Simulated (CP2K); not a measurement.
# C2H7BFN (SMILES CN(C)BF): GFN2-xTB

Aim: the vertical ionisation energy of C2H7BFN at GFN2-xTB, from 2 runs. 

The results are computed with CP2K 2026.2.

### Step 1. The system as given

C2H7BFN: 12 atoms, total charge 0, spin state singlet. As SMILES, `CN(C)BF`. The coordinates come from a PBE0-D4/def2-TZVP relaxation. This is one conformer, not always the lowest.

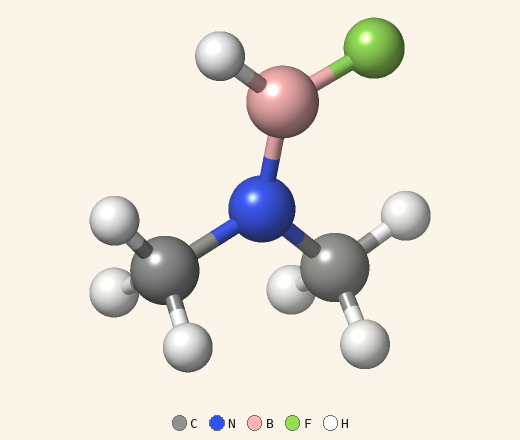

Viewed from a chosen angle; carbon grey, nitrogen blue, boron pink, fluorine green, hydrogen white.

### Step 2. A single-point energy at GFN2-xTB

mol.inp reads:

```
&GLOBAL
 PROJECT mol
 RUN_TYPE ENERGY
 PRINT_LEVEL MEDIUM
&END GLOBAL

&FORCE_EVAL
 METHOD Quickstep
 &DFT
  &QS
   METHOD XTB
   EPS_DEFAULT 1.0E-10
   &XTB
    GFN_TYPE TBLITE
    &TBLITE
     METHOD GFN2
    &END TBLITE
    CHECK_ATOMIC_CHARGES F
   &END XTB
  &END QS
  &POISSON
   PERIODIC NONE
   POISSON_SOLVER ANALYTIC
  &END POISSON
  &SCF
   SCF_GUESS ATOMIC
   EPS_SCF 1.0E-07
   MAX_SCF 150
   ADDED_MOS 2
   &DIAGONALIZATION
    ALGORITHM STANDARD
   &END DIAGONALIZATION
   &MIXING
    METHOD DIRECT_P_MIXING
    ALPHA 0.4
   &END MIXING
   &SMEAR ON
    METHOD FERMI_DIRAC
    ELECTRONIC_TEMPERATURE [K] 300
   &END SMEAR
  &END SCF
  &PRINT
   &MOMENTS
    PERIODIC F
    REFERENCE COM
    MAX_MOMENT 1
   &END MOMENTS
   &MO ON
    ENERGIES T
    OCCUPATION_NUMBERS T
    NDIGITS 6
    &EACH
     QS_SCF 0
    &END EACH
    ADD_LAST NUMERIC
   &END MO
   &HIRSHFELD OFF
   &END HIRSHFELD
  &END PRINT
 &END DFT
 &SUBSYS
  &CELL
   ABC 13.9 14 12.7
   PERIODIC NONE
  &END CELL
  &COORD
   C     -0.787800     1.088500     0.184400
   N      0.149100     0.026500    -0.084200
   C     -0.238800    -1.261200     0.441200
   B      1.326200     0.239300    -0.793100
   F      2.166700    -0.781300    -1.017900
   H     -0.925400     1.228400     1.263000
   H     -0.423000     2.022700    -0.241800
   H     -1.769200     0.867000    -0.251000
   H     -0.350500    -1.219700     1.530700
   H     -1.198200    -1.581300     0.019100
   H      0.515500    -2.007100     0.196700
   H      1.612200     1.323100    -1.213100
  &END COORD
  &TOPOLOGY
   &CENTER_COORDINATES
   &END CENTER_COORDINATES
  &END TOPOLOGY
 &END SUBSYS
&END FORCE_EVAL
```

Command:

```console
$ OMP_NUM_THREADS=1 cp2k.psmp -i mol.inp > mol.out 2>&1
```

Log:

```text
CP2K| version string:                                       CP2K version 2026.2
[...]
 GLOBAL| Method name                                                        CP2K
[...]
 GLOBAL| Run type                                                         ENERGY
[...]
                             - Atoms:                                         12
[...]
                             - Spherical basis functions:                     27
[...]
 Number of electrons:                                                         30
[...]
  *** SCF run converged in    17 steps ***
[...]
  Fermi energy:                                                -0.20711738693771
[...]
 TB_DIPOLE| Moment [Debye]         -2.39965174       0.66706904       1.18053987
 TB_DIPOLE| Derivative [a.u.]       0.00000000       0.00000000       0.00000000
[...]
 ENERGY| Total FORCE_EVAL ( QS ) energy [hartree]            -16.824862754699218
[...]
```

Run time: 0.3 s. Hardware: 1 thread of Arm Neoverse V1, shared host.

### Step 3. The doublet cation

calc.inp reads:

```
&force_eval
  method QUICKSTEP
  &dft
    charge 1
    multiplicity 2
    spin_polarized T
    &qs
      method XTB
      eps_default 1.0E-10
      &xtb
        gfn_type TBLITE
        &tblite
          method GFN2
        &end tblite
        check_atomic_charges F
      &end xtb
    &end qs
    # cluster boundary conditions
    &poisson
      periodic NONE
      poisson_solver ANALYTIC
    &end poisson
    # SCF settings
    &scf
      scf_guess ATOMIC
      eps_scf 1.0E-07
      max_scf 150
      added_mos 2
      &diagonalization
        algorithm STANDARD
      &end diagonalization
      &mixing
        method DIRECT_P_MIXING
        alpha 0.4
      &end mixing
      &smear ON
        method FERMI_DIRAC
        electronic_temperature [K] 300
      &end smear
    &end scf
    &print
      &moments
        periodic F
        reference COM
        max_moment 1
      &end moments
      &mo ON
        energies T
        occupation_numbers T
        ndigits 6
        &each
          qs_scf 0
        &end each
        add_last NUMERIC
      &end mo
      &hirshfeld OFF
      &end hirshfeld
    &end print
  &end dft
  &subsys
    # box in angstrom
    &cell
      abc [angstrom] 13.9 14 12.7
      periodic NONE
    &end cell
    &coord
      C     -0.787800     1.088500     0.184400
      N      0.149100     0.026500    -0.084200
      C     -0.238800    -1.261200     0.441200
      B      1.326200     0.239300    -0.793100
      F      2.166700    -0.781300    -1.017900
      H     -0.925400     1.228400     1.263000
      H     -0.423000     2.022700    -0.241800
      H     -1.769200     0.867000    -0.251000
      H     -0.350500    -1.219700     1.530700
      H     -1.198200    -1.581300     0.019100
      H      0.515500    -2.007100     0.196700
      H      1.612200     1.323100    -1.213100
    &end coord
    &topology
      &center_coordinates
      &end center_coordinates
    &end topology
  &end subsys
&end force_eval
&global
  project_name calc
  run_type ENERGY
  print_level MEDIUM
&end global
```

Command:

```console
$ OMP_NUM_THREADS=1 cp2k.psmp -i calc.inp -o calc.out
```

Log:

```text
CP2K| version string:                                       CP2K version 2026.2
[...]
 GLOBAL| Method name                                                        CP2K
[...]
 GLOBAL| Run type                                                         ENERGY
[...]
                             - Atoms:                                         12
[...]
                             - Spherical basis functions:                     27
[...]
 Number of electrons:                                                         15
[...]
  *** SCF run converged in    21 steps ***
[...]
  Fermi energy:                                                -0.63286623102218
[...]
 TB_DIPOLE| Moment [Debye]         -4.85565993       1.36305730       2.38659464
 TB_DIPOLE| Derivative [a.u.]       0.00000000       0.00000000       0.00000000
[...]
 ENERGY| Total FORCE_EVAL ( QS ) energy [hartree]            -16.316487044974437
[...]
```

Wall time 0.32 s (1 thread of Arm Neoverse V1, shared host).

### Step 4. Results

At GFN2-xTB:

| quantity | value |
| --- | --- |
| singlet C2H7BFN: total energy | -16.82486 Eh |
| singlet C2H7BFN: dipole moment (from atomic charges alone) | 2.76 D |
| singlet C2H7BFN: HOMO energy | -10.53 eV |
| singlet C2H7BFN: LUMO energy | -4.74 eV |
| singlet C2H7BFN: HOMO–LUMO gap | 5.79 eV |
| doublet cation: total energy | -16.31649 Eh |
| doublet cation: HOMO energy (highest over α and β) | -17.43 eV |
| doublet cation: LUMO energy (lowest over α and β) | -17.03 eV |
| vertical ionisation energy (to the doublet cation) | 13.834 eV |

In words: The vertical ionisation energy comes to 13.83 eV (1335 kJ/mol). xTB total energies overstate such differences by several eV unless an empirical shift is taken off; none is applied here. The dipole (singlet C2H7BFN) comes from point charges on the atoms alone, without atomic dipoles, so it is partial.
